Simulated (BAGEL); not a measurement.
# One shape, several levels: quartet C2H5Mg

Aim: a comparison of 3 runs (UHF/STO-3G, UHF/6-31G*, UHF/def2-SVPD) of quartet C2H5Mg. 

The results are computed with BAGEL 1.2.2.

### Step 1. The system as given

C2H5Mg has 8 atoms, charge 0, and is taken as a quartet. SMILES of the parent species: `C[CH2][Mg]`. The coordinates come from a PBE0-D4/def2-TZVP relaxation. That shape belongs to the parent species and isn't relaxed for this state.

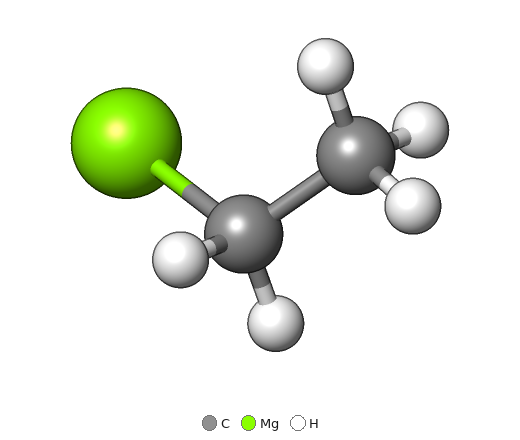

The structure, seen from a chosen angle (carbon grey, magnesium green, hydrogen white).

### Step 2. A single-point energy at UHF/STO-3G (density fitting with qzvpp-jkfit) (run 1)

Contents of job.json:

```json
{ "bagel": [

{
  "title": "molecule",
  "basis": "sto-3g",
  "df_basis": "qzvpp-jkfit",
  "angstrom": true,
  "geometry": [
    { "atom": "C", "xyz": [      -0.504000,       0.584100,      -0.268400 ] },
    { "atom": "C", "xyz": [       0.312100,      -0.638400,       0.131900 ] },
    { "atom": "Mg", "xyz": [       2.136000,      -0.216800,       1.176100 ] },
    { "atom": "H", "xyz": [      -1.426400,       0.315800,      -0.799200 ] },
    { "atom": "H", "xyz": [       0.054600,       1.252400,      -0.931000 ] },
    { "atom": "H", "xyz": [      -0.804700,       1.179700,       0.599100 ] },
    { "atom": "H", "xyz": [       0.592000,      -1.230700,      -0.747400 ] },
    { "atom": "H", "xyz": [      -0.267500,      -1.303400,       0.783000 ] }
  ]
},

{ "title": "uhf", "nopen": 3 },

{ "title": "print", "file": "orbitals.molden", "orbitals": true }

]}
```

Started as:

```
$ BAGEL_NUM_THREADS=1 BAGEL job.json > job.out
```

The log of the run:

```text
* using 1 threads per process

  ===============================================================
  ===============================================================

  *** Geometry ***

  { "atom" : "C", "xyz" : [     -0.952422,      1.103789,     -0.507202 ] },
  { "atom" : "C", "xyz" : [      0.589784,     -1.206401,      0.249255 ] },
  { "atom" : "Mg", "xyz" : [      4.036455,     -0.409693,      2.222507 ] },
  { "atom" : "H", "xyz" : [     -2.695505,      0.596776,     -1.510269 ] },
  { "atom" : "H", "xyz" : [      0.103179,      2.366693,     -1.759335 ] },
  { "atom" : "H", "xyz" : [     -1.520663,      2.229310,      1.132135 ] },
  { "atom" : "H", "xyz" : [      1.118718,     -2.325686,     -1.412381 ] },
  { "atom" : "H", "xyz" : [     -0.505502,     -2.463069,      1.479656 ] },

  Number of auxiliary basis functions:      352

  Since a DF basis is specified, we compute 2- and 3-index integrals:
    o Being stored without compression. Storage requirement is 0.002 GB

  Number of basis functions:       24
  Number of electrons      :       29

    * METHOD: MOLECULE                             0.08

  *** Open-shell HF ***

  === Nuclear Repulsion ===
    76.8076648084

      * DIIS with orbital gradients will be used.

  === UHF iteration (sto-3g) ===
      0       -274.34463597          0.01951384           0.01
      1       -274.40983735          0.00916325           0.01
      2       -274.42281945          0.00376162           0.01
      3       -274.42617976          0.00066072           0.01
      4       -274.42642034          0.00021061           0.01
      5       -274.42647929          0.00008159           0.01
      6       -274.42649452          0.00003557           0.01
      7       -274.42649722          0.00001263           0.01
      8       -274.42649739          0.00000470           0.01
      9       -274.42649742          0.00000219           0.01
     10       -274.42649743          0.00000078           0.01
     11       -274.42649743          0.00000032           0.01
     12       -274.42649743          0.00000019           0.01
     13       -274.42649743          0.00000016           0.01
     14       -274.42649743          0.00000015           0.01
     15       -274.42649743          0.00000014           0.01
     16       -274.42649743          0.00000014           0.01
     17       -274.42649743          0.00000013           0.01
     18       -274.42649743          0.00000012           0.01
     19       -274.42649743          0.00000006           0.01
     20       -274.42649743          0.00000003           0.01
     21       -274.42649743          0.00000001           0.01
     22       -274.42649743          0.00000000           0.01
    * SCF iteration converged.

    * S^2 (UHF) is 3.7571

    * Permanent dipole moment:
           (    0.592345,     0.111303,     0.337924) a.u.

    * METHOD: UHF                                  0.32

    * METHOD: PRINT                                0.00

  ===============================================================
```

Wall time 0.52 s (1 thread of Arm Neoverse V1, shared host).

### Step 3. The energy at UHF/6-31G(d) (density fitting with qzvpp-jkfit, spherical functions) (run 2)

Contents of input.json:

```json
{ "bagel" : [

{
  "title" : "molecule",
  "basis" : "6-31gs.json",
  "df_basis" : "qzvpp-jkfit",
  "angstrom" : true,
  "geometry" : [
    { "atom" : "C", "xyz" : [   -0.504000,    0.584100,   -0.268400 ] },
    { "atom" : "C", "xyz" : [    0.312100,   -0.638400,    0.131900 ] },
    { "atom" : "Mg", "xyz" : [    2.136000,   -0.216800,    1.176100 ] },
    { "atom" : "H", "xyz" : [   -1.426400,    0.315800,   -0.799200 ] },
    { "atom" : "H", "xyz" : [    0.054600,    1.252400,   -0.931000 ] },
    { "atom" : "H", "xyz" : [   -0.804700,    1.179700,    0.599100 ] },
    { "atom" : "H", "xyz" : [    0.592000,   -1.230700,   -0.747400 ] },
    { "atom" : "H", "xyz" : [   -0.267500,   -1.303400,    0.783000 ] }
  ]
},
{ "title" : "uhf", "nopen" : 3 },
{ "title" : "print", "file" : "orbitals.molden", "orbitals" : true }

]}
```

The basis set 6-31G* is read from a file made from the Basis Set Exchange's data (not shown).

Started as:

```
$ BAGEL_NUM_THREADS=1 BAGEL input.json > input.out
```

The log of the run:

```text
* using 1 threads per process

  ===============================================================
  ===============================================================

  *** Geometry ***

  { "atom" : "C", "xyz" : [     -0.952422,      1.103789,     -0.507202 ] },
  { "atom" : "C", "xyz" : [      0.589784,     -1.206401,      0.249255 ] },
  { "atom" : "Mg", "xyz" : [      4.036455,     -0.409693,      2.222507 ] },
  { "atom" : "H", "xyz" : [     -2.695505,      0.596776,     -1.510269 ] },
  { "atom" : "H", "xyz" : [      0.103179,      2.366693,     -1.759335 ] },
  { "atom" : "H", "xyz" : [     -1.520663,      2.229310,      1.132135 ] },
  { "atom" : "H", "xyz" : [      1.118718,     -2.325686,     -1.412381 ] },
  { "atom" : "H", "xyz" : [     -0.505502,     -2.463069,      1.479656 ] },

  Number of auxiliary basis functions:      352

  Since a DF basis is specified, we compute 2- and 3-index integrals:
    o Being stored without compression. Storage requirement is 0.009 GB

  Number of basis functions:       56
  Number of electrons      :       29

    * METHOD: MOLECULE                             0.11

  *** Open-shell HF ***

  === Nuclear Repulsion ===
    76.8076648084

      * DIIS with orbital gradients will be used.

  === UHF iteration (6-31gs.json) ===
      0       -277.95596768          0.02806008           0.03
      1       -278.06114222          0.01228358           0.03
      2       -278.08171006          0.00538787           0.04
      3       -278.08625520          0.00243138           0.03
      4       -278.08846587          0.00062811           0.04
      5       -278.08873833          0.00023010           0.04
      6       -278.08879224          0.00011924           0.04
      7       -278.08881115          0.00005141           0.03
      8       -278.08881488          0.00001761           0.03
      9       -278.08881527          0.00000732           0.04
     10       -278.08881535          0.00000334           0.04
     11       -278.08881536          0.00000121           0.03
     12       -278.08881537          0.00000047           0.03
     13       -278.08881537          0.00000025           0.03
     14       -278.08881537          0.00000014           0.04
     15       -278.08881537          0.00000006           0.03
     16       -278.08881537          0.00000004           0.03
     17       -278.08881537          0.00000004           0.03
     18       -278.08881537          0.00000004           0.04
     19       -278.08881537          0.00000004           0.04
     20       -278.08881537          0.00000004           0.04
     21       -278.08881537          0.00000004           0.04
     22       -278.08881537          0.00000004           0.03
     23       -278.08881537          0.00000003           0.03
     24       -278.08881537          0.00000003           0.04
     25       -278.08881537          0.00000001           0.04
     26       -278.08881537          0.00000000           0.03
    * SCF iteration converged.

    * S^2 (UHF) is 3.7573

    * Permanent dipole moment:
           (    1.585955,     0.135363,     0.897028) a.u.

    * METHOD: UHF                                  1.02

    * METHOD: PRINT                                0.01

  ===============================================================
```

Run time: 1.3 s. Hardware: 1 thread of Arm Neoverse V1, shared host.

### Step 4. A single-point energy at UHF/def2-SVPD (density fitting with qzvpp-jkfit) (run 3)

Contents of input.json:

```json
{ "bagel" : [

{
  "title" : "molecule",
  "basis" : "def2-svpd.json",
  "df_basis" : "qzvpp-jkfit",
  "angstrom" : true,
  "geometry" : [
    { "atom" : "C", "xyz" : [      -0.504000,       0.584100,      -0.268400 ] },
    { "atom" : "C", "xyz" : [       0.312100,      -0.638400,       0.131900 ] },
    { "atom" : "Mg", "xyz" : [       2.136000,      -0.216800,       1.176100 ] },
    { "atom" : "H", "xyz" : [      -1.426400,       0.315800,      -0.799200 ] },
    { "atom" : "H", "xyz" : [       0.054600,       1.252400,      -0.931000 ] },
    { "atom" : "H", "xyz" : [      -0.804700,       1.179700,       0.599100 ] },
    { "atom" : "H", "xyz" : [       0.592000,      -1.230700,      -0.747400 ] },
    { "atom" : "H", "xyz" : [      -0.267500,      -1.303400,       0.783000 ] }
  ]
},

{ "title" : "uhf", "nopen" : 3 },

{ "title" : "print", "file" : "orbitals.molden", "orbitals" : true }

]}
```

The basis set def2-SVPD is read from a file made from the Basis Set Exchange's data (not shown).

Started as:

```
$ BAGEL_NUM_THREADS=1 BAGEL input.json > input.out
```

The log of the run:

```text
* using 1 threads per process

  ===============================================================
  ===============================================================

  *** Geometry ***

  { "atom" : "C", "xyz" : [     -0.952422,      1.103789,     -0.507202 ] },
  { "atom" : "C", "xyz" : [      0.589784,     -1.206401,      0.249255 ] },
  { "atom" : "Mg", "xyz" : [      4.036455,     -0.409693,      2.222507 ] },
  { "atom" : "H", "xyz" : [     -2.695505,      0.596776,     -1.510269 ] },
  { "atom" : "H", "xyz" : [      0.103179,      2.366693,     -1.759335 ] },
  { "atom" : "H", "xyz" : [     -1.520663,      2.229310,      1.132135 ] },
  { "atom" : "H", "xyz" : [      1.118718,     -2.325686,     -1.412381 ] },
  { "atom" : "H", "xyz" : [     -0.505502,     -2.463069,      1.479656 ] },

  Number of auxiliary basis functions:      352

  Since a DF basis is specified, we compute 2- and 3-index integrals:
    o Being stored without compression. Storage requirement is 0.029 GB

  Number of basis functions:      101
  Number of electrons      :       29

    * METHOD: MOLECULE                             0.14

  *** Open-shell HF ***

  === Nuclear Repulsion ===
    76.8076648084

      * DIIS with orbital gradients will be used.

  === UHF iteration (def2-svpd.json) ===
      0       -277.73966874          0.02718182           0.07
      1       -277.90682723          0.01799949           0.08
      2       -277.95374749          0.00759050           0.08
      3       -277.96772342          0.00316144           0.08
      4       -277.97650110          0.00095348           0.07
      5       -277.97795774          0.00050347           0.08
      6       -277.97844440          0.00026257           0.08
      7       -277.97858426          0.00014809           0.08
      8       -277.97864484          0.00004945           0.08
      9       -277.97864933          0.00002089           0.08
     10       -277.97865006          0.00001040           0.08
     11       -277.97865023          0.00000365           0.08
     12       -277.97865026          0.00000160           0.08
     13       -277.97865026          0.00000090           0.08
     14       -277.97865026          0.00000051           0.08
     15       -277.97865026          0.00000031           0.08
     16       -277.97865026          0.00000016           0.07
     17       -277.97865026          0.00000008           0.08
     18       -277.97865026          0.00000004           0.07
     19       -277.97865026          0.00000003           0.08
     20       -277.97865026          0.00000003           0.08
     21       -277.97865026          0.00000003           0.08
     22       -277.97865026          0.00000003           0.08
     23       -277.97865026          0.00000003           0.08
     24       -277.97865026          0.00000003           0.08
     25       -277.97865026          0.00000003           0.07
     26       -277.97865026          0.00000002           0.08
     27       -277.97865026          0.00000001           0.08
     28       -277.97865026          0.00000001           0.07
    * SCF iteration converged.

    * S^2 (UHF) is 3.7581

    * Permanent dipole moment:
           (    1.651217,     0.117887,     0.932846) a.u.

    * METHOD: UHF                                  2.31

    * METHOD: PRINT                                0.03

  ===============================================================
```

Wall time 2.6 s (1 thread of Arm Neoverse V1, shared host); peak memory 0.098 GiB.

### Step 5. All runs side by side

```csv
run,level,energy (Eh),dipole moment (D),⟨S²⟩,wall time
1,UHF/STO-3G (density fitting with qzvpp-jkfit),-274.426497,1.76,3.757,0.52 s
2,"UHF/6-31G* (density fitting with qzvpp-jkfit, spherical functions)",-278.088815,4.64,3.757,1.3 s
3,UHF/def2-SVPD (density fitting with qzvpp-jkfit),-277.978650,4.83,3.758,2.6 s
```

### Step 6. Results

| quantity | value |
| --- | --- |
| run 3: total energy | -277.97865 Eh |
| run 3: dipole moment | 4.83 D |
| run 3: ⟨S²⟩ | 3.758 |

What this shows: The dipole moment (its size) runs from 1.76 D (UHF/STO-3G) to 4.83 D (UHF/def2-SVPD). In run 1 the basis is minimal, so the values are rough. All runs together took 4.4 s, the longest 2.6 s.
